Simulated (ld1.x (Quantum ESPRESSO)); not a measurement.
# Pseudopotential generation, with input and output: Pb

System: lead (Pb, Z = 82), core [Xe] 4f14, reference valence 5d10 6s2 6p0 (an ion of charge +2), valence charge 14.
Method: PAW potential, LDA (PZ), scalar-relativistic, made with ld1.x (Quantum ESPRESSO) 7.5.

### Input file
```
 &input
   title='Pb', zed=82., rel=1, dft='PZ', iswitch=3,
   config='[Xe] 4f14 5d10 6s2 6p0',
   nld=3, rlderiv=2.50, eminld=-5.0, emaxld=5.0, deld=0.02
 /
 &inputp
   pseudotype=3, lpaw=.true., tm=.true., lloc=-1, rcloc=2.20,
   nlcc=.true., new_core_ps=.true., rcore=1.05,
   which_augfun='PSQ', rmatch_augfun=1.45,
   file_pseudopw='Pb.UPF', file_wfcaegen='ae.wfc', file_wfcncgen='nc.wfc', file_beta='beta', file_chi='chi', file_wfcusgen='us.wfc'
 /
6
6S  1  0   2.00   0.00  1.35  1.90  0.0
6S  1  0   0.00  -0.50  1.35  1.90  0.0
6P  2  1   0.00   0.00  1.90  2.30  0.0
6P  2  1   0.00   0.05  1.90  2.30  0.0
5D  3  2  10.00   0.00  1.30  1.80  0.0
5D  3  2   0.00  -2.40  1.30  1.80  0.0
 &test
   configts(1)='5d10 6s2 6p0'
 /
```

Run as:
```bash
ld1.x < Pb.in > Pb.out
```

### Log
```
     Program LD1 v.7.5
     --------------------------- All-electron run ----------------------------

     Pb
     scalar relativistic calculation

     atomic number is 82.00
     dft =PZ   lsd =0 sic =0 latt =0  beta=0.20 tr2=1.0E-14
     Exchange-correlation= PZ
                           (   1   1   0   0   0   0   0)
     mesh =1281 r(mesh) =  98.81810 a.u. xmin = -7.00 dx = 0.01250
     1 Ry =  13.60569312 eV, c = 137.03599908

     n l     nl                  e(Ry)          e(Ha)          e(eV)
     1 0     1S 1( 2.00)     -6474.2285     -3237.1143    -88086.3667
     2 0     2S 1( 2.00)     -1159.1036      -579.5518    -15770.4083
     2 1     2P 1( 6.00)      -994.6481      -497.3241    -13532.8774
     3 0     3S 1( 2.00)      -279.1652      -139.5826     -3798.2355
     3 1     3P 1( 6.00)      -232.0260      -116.0130     -3156.8742
     4 0     4S 1( 2.00)       -64.1107       -32.0553      -872.2705
     4 1     4P 1( 6.00)       -48.6611       -24.3305      -662.0674
     3 2     3D 1(10.00)      -183.9092       -91.9546     -2502.2116
     5 0     5S 1( 2.00)       -11.8575        -5.9288      -161.3301
     5 1     5P 1( 6.00)        -7.5601        -3.7801      -102.8605
     4 2     4D 1(10.00)       -30.7875       -15.3938      -418.8856
     4 3     4F 1(14.00)       -11.0390        -5.5195      -150.1937
     5 2     5D 1(10.00)        -2.7980        -1.3990       -38.0686
     6 0     6S 1( 2.00)        -2.0489        -1.0245       -27.8771
     6 1     6P 1( 0.00)        -1.2858        -0.6429       -17.4947

     final scf error:  2.5E-15 reached in  26 iterations

     Etot =  -41739.886521 Ry,  -20869.943260 Ha, -567900.086993 eV

     Ekin =   47182.255225 Ry,   23591.127612 Ha,  641947.285438 eV
     Encl = -104150.237549 Ry,  -52075.118775 Ha,-1417036.170783 eV
     Eh   =   15977.648795 Ry,    7988.824397 Ha,  217386.986325 eV
     Exc  =    -749.552991 Ry,    -374.776495 Ha,  -10198.187974 eV

     normalization and overlap integrals

     s(1S/1S) =  1.000000  <r> =   0.0161  <r2> =    0.0004  r(max) =   0.0099
     s(2S/2S) =  1.000000  <r> =   0.0676  <r2> =    0.0054  r(max) =   0.0575
     s(2P/2P) =  1.000000  <r> =   0.0615  <r2> =    0.0046  r(max) =   0.0476
     s(3S/3S) =  1.000000  <r> =   0.1746  <r2> =    0.0349  r(max) =   0.1622
     s(3P/3P) =  1.000000  <r> =   0.1766  <r2> =    0.0362  r(max) =   0.1622
     s(4S/4S) =  1.000000  <r> =   0.3845  <r2> =    0.1668  r(max) =   0.3609
     s(4P/4P) =  1.000000  <r> =   0.4103  <r2> =    0.1912  r(max) =   0.3842
     s(3D/3D) =  1.000000  <r> =   0.1600  <r2> =    0.0299  r(max) =   0.1311
     s(5S/5S) =  1.000000  <r> =   0.8524  <r2> =    0.8143  r(max) =   0.7833
     s(5P/5P) =  1.000000  <r> =   0.9761  <r2> =    1.0751  r(max) =   0.8766
     s(4D/4D) =  1.000000  <r> =   0.4312  <r2> =    0.2146  r(max) =   0.3890
     s(4F/4F) =  1.000000  <r> =   0.4539  <r2> =    0.2467  r(max) =   0.3476
     s(5D/5D) =  1.000000  <r> =   1.2938  <r2> =    1.9421  r(max) =   1.0707
     s(6S/6S) =  1.000000  <r> =   2.1680  <r2> =    5.2694  r(max) =   1.9266
     s(6P/6P) =  1.000000  <r> =   2.7440  <r2> =    8.4659  r(max) =   2.3828

     ------------------------ End of All-electron run ------------------------

     --------------------- Generating PAW atomic setup --------------------

      Generating local potential from pseudized AE potential:
      Matching radius rcloc =   2.2000

      Local pseudo, rcloc= 2.211 Estimated cut-off energy=     4.78 Ry

      Computing core charge for nlcc:

       r > 1.06 : true rho core
      Core charge pseudized with two Bessel functions
      Integrated core pseudo-charge :  17.87
      Wfc-us  6S rcutus= 1.903  Estimated cut-off energy=    12.22 Ry
      Wfc-us  6S rcutus= 1.903  Estimated cut-off energy=    14.45 Ry
      Wfc-us  6P rcutus= 2.324  Estimated cut-off energy=    13.73 Ry
      Wfc-us  6P rcutus= 2.324  Estimated cut-off energy=    15.97 Ry
      Wfc-us  5D rcutus= 1.810  Estimated cut-off energy=    36.36 Ry
      Wfc-us  5D rcutus= 1.810  Estimated cut-off energy=    39.17 Ry

     Required augmentation: PSQ   radius:    1.450000

     Q pseudized with Bessel functions
     Expected ecutrho=     197.6606 due to l1=  2   l2=  2

 %%%%%%%%%%%%%%%%%%%%%%%%%%%%%%%%%%%%%%%%%%%%%%%%%%%%%%%%%%%%%%%%%%%%%%%%%%%%%%
     Error in routine new_paw_hamiltonian (1):
     negative rho
 %%%%%%%%%%%%%%%%%%%%%%%%%%%%%%%%%%%%%%%%%%%%%%%%%%%%%%%%%%%%%%%%%%%%%%%%%%%%%%

     stopping ...
```

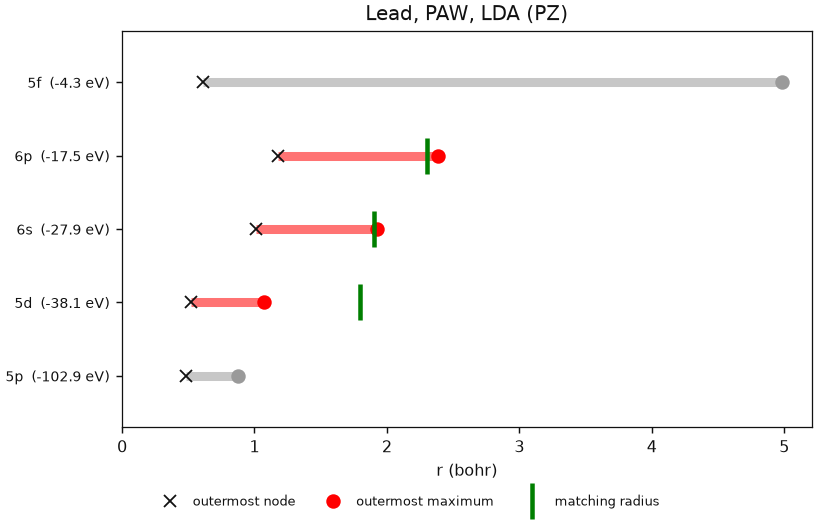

*Outer shells of the all-electron reference atom: each bar runs from the outermost node (or the nucleus) to the outermost maximum of u(r); the tick is the radius chosen for the pseudo-wave. Shells without a tick have no pseudo-wave of their own. Levels, nodes and maxima are from ld1.x, scalar-relativistic.*

- Radii against the shells: 5d: 1.80 bohr, outside the maximum; 6s: 1.90 bohr, between node and maximum; 6p: 2.30 bohr, between node and maximum.

### What the run reported

| quantity | value |
| --- | --- |
| outcome | ended with an error |
| hardware | 1 CPU thread, shared host |
| wall time | 0.71 s |

### Diagnosis

The generator stopped with the message “new_paw_hamiltonian: negative rho”. In words: the spherical valence density built from the smooth waves and the augmentation charge turned negative at some radius.
